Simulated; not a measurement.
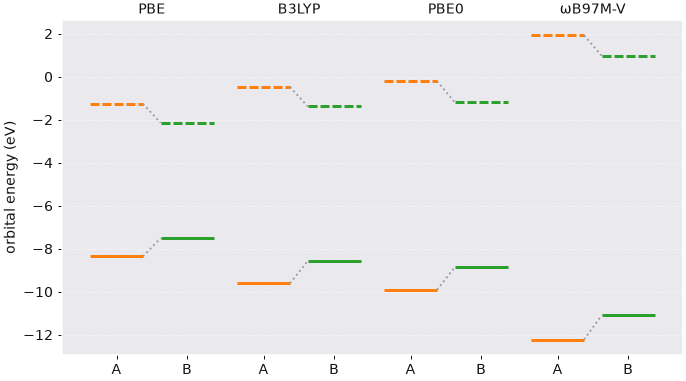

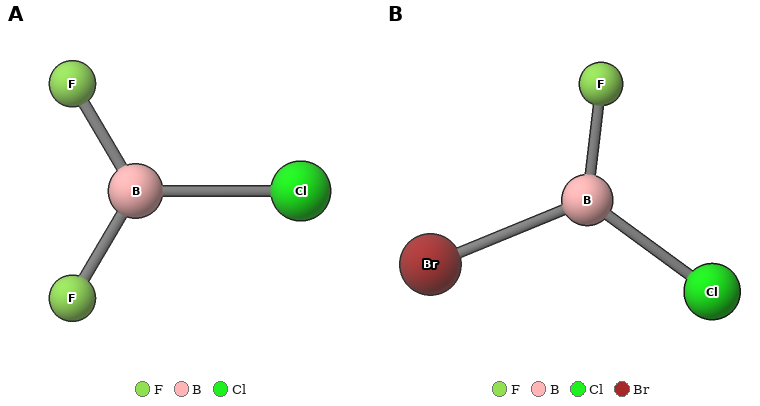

One change: A, BClF₂ (SMILES FB(F)Cl), becomes B, BBrClF (SMILES FB(Cl)Br). F on B is replaced by Br. HOMO (solid) and LUMO (dashed) computed in def2-TZVPP at PBE0-D4/def2-TZVP geometries, both minima by their frequencies, gas phase. Empty levels above zero depend strongly on the basis.

**What does the change do to HOMO and LUMO?**

PBE: the HOMO rises by 0.85 eV, the LUMO falls by 0.88 eV, and the separation goes from 7.09 to 5.36 eV. B3LYP: the HOMO rises by 1.03 eV, the LUMO falls by 0.91 eV, and the separation goes from 9.13 to 7.20 eV. PBE0: the HOMO rises by 1.04 eV, the LUMO falls by 0.98 eV, and the separation goes from 9.71 to 7.68 eV. ωB97M-V: the HOMO rises by 1.13 eV, the LUMO falls by 0.95 eV, and the separation goes from 14.14 to 12.06 eV.

**Do the functionals agree on the effect?**

They agree on the direction for both levels; the HOMO shift lies between 0.85 and 1.13 eV and the LUMO shift between −0.98 and −0.88 eV, while the separations themselves differ by up to 7.1 eV between functionals.
